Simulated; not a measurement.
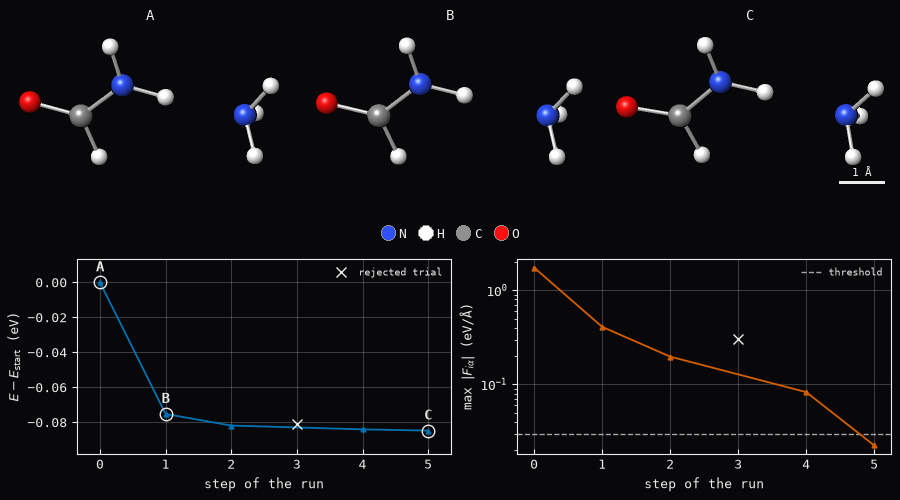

Frames of a relaxation of CH$_{6}$N$_{2}$O (coarse preliminary run), marked on the history of the run. The picture is a ball-and-stick view, seen from a free direction.

Computed with RKS PBE-D4/def2-SVP. (force threshold 0.03 eV/Å; at most 250 steps)

### What happens along the run?

Over 4 accepted moves (5 points after the start) the energy falls by 0.085 eV. Largest force component: 1.7 eV/Å at the start, 0.022 eV/Å at the end. The line search rejected the trial step at point 3 of the run, counted from 0. The O atom moves most after the best rigid fit: 0.14 Å. Largest moves by element: O 0.14 Å, H 0.13 Å, N 0.09 Å, C 0.02 Å. Near-neighbour distances that change, for instance: C–H 1.110 → 1.133 Å, H–N 1.021 → 1.042 Å, C–N 1.338 → 1.357 Å, C–O 1.207 → 1.225 Å. From step 0 to 1: an H atom moves most (0.09 Å), energy −0.075 eV. From step 1 to 5: O and H atoms move most (0.09 Å), energy −0.010 eV.

```
step  E − E(0), eV  largest force component, eV/Å      note
   0        0.0000                         1.7456          
   1       -0.0752                         0.4091          
   2       -0.0818                         0.1974          
   3       -0.0812                         0.3059  rejected
   4       -0.0840                         0.0827          
   5       -0.0847                         0.0224
```

Run time: the run behind this (10 atoms in its input) took 3.1 s of wall time on 4 threads of Intel Xeon 6975P-C. Command: `dft run in.yaml --threads 4 --pin off --events-out ev --progress --plain --max-ram 9574MiB`. The host was shared, so the time is rough. The program was a development build.
